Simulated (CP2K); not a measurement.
# GaGeH5 (SMILES [GaH2][GeH3]) at PBE0/TZV2P-MOLOPT-PBE0-GTH (core potential)

What is the energy change on altering one bond length of GaGeH5 at PBE0/TZV2P-MOLOPT-PBE0-GTH (core potential)? 

The results are computed with CP2K 2026.2.

## (1) The molecule

GaGeH5 has 7 atoms, charge 0, and is taken as a singlet. As SMILES, `[GaH2][GeH3]`. The shape is that of a PBE0-D4/def2-TZVP optimisation.

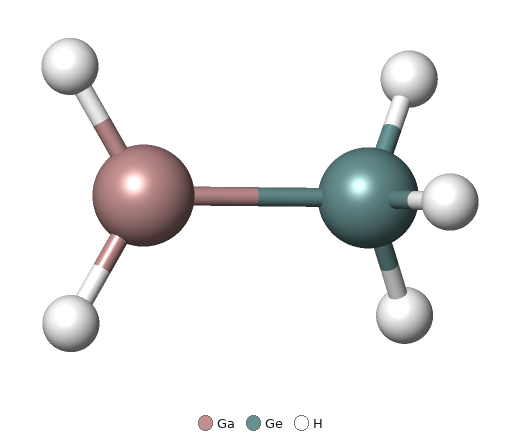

Viewed from a chosen angle; gallium pink, germanium teal, hydrogen white.

## (2) A single-point energy at PBE0/TZV2P-MOLOPT-PBE0-GTH (core potential)

job.inp reads:

```
&FORCE_EVAL
  METHOD Quickstep
  &DFT
    BASIS_SET_FILE_NAME BASIS_MOLOPT_UZH
    BASIS_SET_FILE_NAME BASIS_ADMM_UZH
    POTENTIAL_FILE_NAME POTENTIAL_UZH
    CHARGE 0
    MULTIPLICITY 1
    &QS
      METHOD GPW
      EPS_DEFAULT 1.0E-10
    &END
    ! plane-wave cutoff in Ry
    &MGRID
      CUTOFF 400
      REL_CUTOFF 50
      NGRIDS 4
    &END
    ! cluster boundary conditions
    &POISSON
      PERIODIC NONE
      POISSON_SOLVER MULTIPOLE
    &END
    ! SCF settings
    &SCF
      SCF_GUESS ATOMIC
      EPS_SCF 1.0E-06
      MAX_SCF 150
      ADDED_MOS 5
      &DIAGONALIZATION
        ALGORITHM STANDARD
      &END
      &MIXING
        METHOD DIRECT_P_MIXING
        ALPHA 0.4
      &END
    &END
    ! functional
    &XC
      &XC_FUNCTIONAL
        &PBE
          SCALE_X 0.75
          SCALE_C 1.0
        &END
      &END
      ! exact exchange
      &HF
        FRACTION 0.25
        &SCREENING
          EPS_SCHWARZ 1.0E-09
          SCREEN_ON_INITIAL_P F
        &END
        &INTERACTION_POTENTIAL
          POTENTIAL_TYPE COULOMB
        &END
        &MEMORY
          MAX_MEMORY 1050
        &END
      &END
    &END
    &AUXILIARY_DENSITY_MATRIX_METHOD
      ADMM_TYPE ADMMS
      EXCH_CORRECTION_FUNC PBEX
    &END
    &PRINT
      &MOMENTS
        PERIODIC F
        REFERENCE COM
        MAX_MOMENT 1
      &END
      &MO ON
        ENERGIES T
        OCCUPATION_NUMBERS T
        NDIGITS 6
        &EACH
          QS_SCF 0
        &END
        ADD_LAST NUMERIC
      &END
      &HIRSHFELD OFF
      &END
    &END
  &END
  &SUBSYS
    &CELL
      ABC [angstrom] 10.5 11.1 9.5
      PERIODIC NONE
    &END
    &COORD
      Ga     4.827250     4.477650     4.989150
      Ge     5.471550     6.825150     4.770350
      H      5.723650     3.482950     5.812750
      H      3.500750     3.945550     4.334950
      H      4.886250     7.494550     3.513150
      H      4.947650     7.617050     5.986850
      H      6.999250     7.017850     4.737150
    &END
    &KIND Ga
      BASIS_SET ORB TZV2P-MOLOPT-PBE0-GTH-q13
      BASIS_SET AUX_FIT admm-tzp-q13
      POTENTIAL GTH-PBE0-q13
    &END
    &KIND Ge
      BASIS_SET ORB TZV2P-MOLOPT-PBE0-GTH-q4
      BASIS_SET AUX_FIT admm-tzp-q4
      POTENTIAL GTH-PBE0-q4
    &END
    &KIND H
      BASIS_SET ORB TZV2P-MOLOPT-PBE0-GTH-q1
      BASIS_SET AUX_FIT admm-tzp-q1
      POTENTIAL GTH-PBE0-q1
    &END
  &END
&END

&GLOBAL
  PROJECT job
  RUN_TYPE ENERGY
  PRINT_LEVEL MEDIUM
&END
```

Command:

```sh
$ OMP_NUM_THREADS=1 cp2k.psmp -i job.inp > job.out 2>&1
```

Log (excerpt; [...] marks lines left out):

```text
CP2K| version string:                                       CP2K version 2026.2
[...]
 GLOBAL| Method name                                                        CP2K
[...]
 GLOBAL| Run type                                                         ENERGY
[...]
 DFT| Spin restricted Kohn-Sham (RKS) calculation                            RKS
 DFT| Multiplicity                                                             1
[...]
 DFT| Charge                                                                   0
[...]
 FUNCTIONAL| PBE:
 QS| Method:                                                                 GPW
[...]
 QS| Density cutoff [a.u.]:                                                200.0
[...]
 QS| Relative density cutoff [a.u.]:                                        25.0
[...]
                             - Atoms:                                          7
[...]
                             - Spherical basis functions:                    140
[...]
 Number of electrons:                                                         22
[...]
     1 P_Mix/Diag. 0.40E+00    9.2     1.57017523       -79.5610498571 -7.96E+01
[...]
    14 DIIS/Diag.  0.11E-05    6.9     0.00000072       -82.1398341407 -1.76E-11
  *** SCF run converged in    14 steps ***
[...]
  Overlap energy of the core charge distribution:               0.00000144701358
  Self energy of the core charge distribution:               -113.07696729207342
  Core Hamiltonian energy:                                     32.76659168891033
  Hartree energy:                                              10.80031547781774
  Exchange-correlation energy:                                -10.03726859440592
  Hartree-Fock Exchange energy:                                -2.59250686791266
  Total energy:                                               -82.13983414065035
[...]
                     Mulliken Population Analysis
 #  Atom  Element  Kind  Atomic population                           Net charge
       1     Ga       1         12.596908                              0.403092
       2     Ge       2          4.300655                             -0.300655
       3     H        3          1.034377                             -0.034377
       4     H        3          1.034733                             -0.034733
       5     H        3          1.013041                             -0.013041
       6     H        3          1.008317                             -0.008317
       7     H        3          1.011970                             -0.011970
 # Total charge                             22.000000                  0.000000
[...]
  Dipole moment [Debye]
    X= -0.6491221E-01 Y= -0.3138091E+00 Z= -0.2170089E-01  Total=      0.3211864
 ENERGY| Total FORCE_EVAL ( QS ) energy [hartree]            -82.139834140650350
[...]
```

Run time: 1.7 min. Hardware: 1 thread of Intel Xeon Platinum 8175M at 2.50GHz (Skylake/Cascade Lake), shared host; peak memory 1.1 GiB.

## (3) The distorted shape, same level

molecule.inp reads:

```
&GLOBAL
  PROJECT_NAME molecule
  RUN_TYPE ENERGY
  PRINT_LEVEL MEDIUM
&END GLOBAL

&FORCE_EVAL
  METHOD QS
  &DFT
    BASIS_SET_FILE_NAME BASIS_MOLOPT_UZH
    BASIS_SET_FILE_NAME BASIS_ADMM_UZH
    POTENTIAL_FILE_NAME POTENTIAL_UZH
    &QS
      METHOD GPW
      EPS_DEFAULT 1.0E-10
    &END QS
    ! real-space grids
    &MGRID
      CUTOFF 400
      REL_CUTOFF 50
      NGRIDS 4
    &END MGRID
    &POISSON
      PERIODIC NONE
      POISSON_SOLVER MULTIPOLE
    &END POISSON
    ! SCF settings
    &SCF
      SCF_GUESS ATOMIC
      EPS_SCF 1.0E-06
      MAX_SCF 50
      &OT
        MINIMIZER DIIS
        PRECONDITIONER FULL_SINGLE_INVERSE
      &END OT
      &OUTER_SCF
        EPS_SCF 1.0E-06
        MAX_SCF 5
      &END OUTER_SCF
    &END SCF
    &XC
      &XC_FUNCTIONAL
        &PBE
          SCALE_X 0.75
          SCALE_C 1.0
        &END PBE
      &END XC_FUNCTIONAL
      &HF
        FRACTION 0.25
        &SCREENING
          EPS_SCHWARZ 1.0E-09
        &END SCREENING
        &MEMORY
          MAX_MEMORY 1050
        &END MEMORY
      &END HF
    &END XC
    &AUXILIARY_DENSITY_MATRIX_METHOD
      ADMM_TYPE ADMMS
      EXCH_CORRECTION_FUNC PBEX
    &END AUXILIARY_DENSITY_MATRIX_METHOD
    &PRINT
      &MOMENTS
        PERIODIC F
        REFERENCE COM
        MAX_MOMENT 1
      &END MOMENTS
      &MO_CUBES
        NLUMO 5
        NHOMO -1
        WRITE_CUBE F
      &END MO_CUBES
      &HIRSHFELD OFF
      &END HIRSHFELD
    &END PRINT
  &END DFT
  ! atoms, cell and kinds
  &SUBSYS
    &CELL
      ABC 10.5 11.3 9.5
      PERIODIC NONE
    &END CELL
    &COORD
      Ga     4.827250     4.652242     4.989150
      Ge     5.471550     6.999742     4.770350
      H      5.858090     3.508359     5.936272
      H      3.500750     4.120142     4.334950
      H      4.886250     7.669142     3.513150
      H      4.947650     7.791642     5.986850
      H      6.999250     7.192442     4.737150
    &END COORD
    &KIND Ga
      BASIS_SET ORB TZV2P-MOLOPT-PBE0-GTH-q13
      BASIS_SET AUX_FIT admm-tzp-q13
      POTENTIAL GTH-PBE0-q13
    &END KIND
    &KIND Ge
      BASIS_SET ORB TZV2P-MOLOPT-PBE0-GTH-q4
      BASIS_SET AUX_FIT admm-tzp-q4
      POTENTIAL GTH-PBE0-q4
    &END KIND
    &KIND H
      BASIS_SET ORB TZV2P-MOLOPT-PBE0-GTH-q1
      BASIS_SET AUX_FIT admm-tzp-q1
      POTENTIAL GTH-PBE0-q1
    &END KIND
  &END SUBSYS
&END FORCE_EVAL
```

Command:

```sh
$ OMP_NUM_THREADS=1 cp2k.psmp -i molecule.inp > molecule.out 2>&1
```

Log (excerpt; [...] marks lines left out):

```text
CP2K| version string:                                       CP2K version 2026.2
[...]
 GLOBAL| Method name                                                        CP2K
[...]
 GLOBAL| Run type                                                         ENERGY
[...]
 DFT| Spin restricted Kohn-Sham (RKS) calculation                            RKS
 DFT| Multiplicity                                                             1
[...]
 DFT| Charge                                                                   0
[...]
 FUNCTIONAL| PBE:
 QS| Method:                                                                 GPW
[...]
 QS| Density cutoff [a.u.]:                                                200.0
[...]
 QS| Relative density cutoff [a.u.]:                                        25.0
[...]
                             - Atoms:                                          7
[...]
                             - Spherical basis functions:                    140
[...]
 Number of electrons:                                                         22
[...]
     1 OT DIIS     0.80E-01    8.7     0.21073936       -79.2499724313 -7.92E+01
[...]
    33 OT DIIS     0.80E-01    6.2     0.00000082       -82.1282912440 -3.86E-10
  *** SCF run converged in    33 steps ***
[...]
  Overlap energy of the core charge distribution:               0.00000136606661
  Self energy of the core charge distribution:               -113.07696729207342
  Core Hamiltonian energy:                                     32.69290255241709
  Hartree energy:                                              10.84847904952970
  Exchange-correlation energy:                                -10.01046932027501
  Hartree-Fock Exchange energy:                                -2.58223759967685
  Total energy:                                               -82.12829124401188
[...]
  Dipole moment [Debye]
    X= -0.3015594E+00 Y=  0.1143317E+00 Z= -0.2878159E+00  Total=      0.4322589
[...]
 HOMO - LUMO gap [eV] :    5.437125
 ENERGY| Total FORCE_EVAL ( QS ) energy [hartree]            -82.128291244011876
[...]
```

Run time: 3.5 min. Hardware: 1 thread of Intel Xeon Platinum 8175M at 2.50GHz (Skylake/Cascade Lake), shared host; peak memory 1.1 GiB.

## (4) What came out

Level: PBE0/TZV2P-MOLOPT-PBE0-GTH (core potential).

| quantity | value |
| --- | --- |
| first shape: total energy | -82.13983 Eh |
| first shape: dipole moment | 0.32 D |
| first shape: HOMO energy | -7.53 eV |
| first shape: LUMO energy | -2.06 eV |
| first shape: HOMO–LUMO gap | 5.47 eV |
| distorted shape: total energy | -82.12829 Eh |
| distorted shape: dipole moment | 0.43 D |
| distorted shape: HOMO energy | -7.54 eV |
| distorted shape: LUMO energy | -2.10 eV |
| distorted shape: HOMO–LUMO gap | 5.44 eV |
| energy change with the Ga1–H3 bond stretched from 1.572 to 1.808 Å | 0.314 eV |

In words: With the Ga1–H3 bond stretched from 1.572 to 1.808 Å the energy rises by 0.31 eV (30.3 kJ/mol).
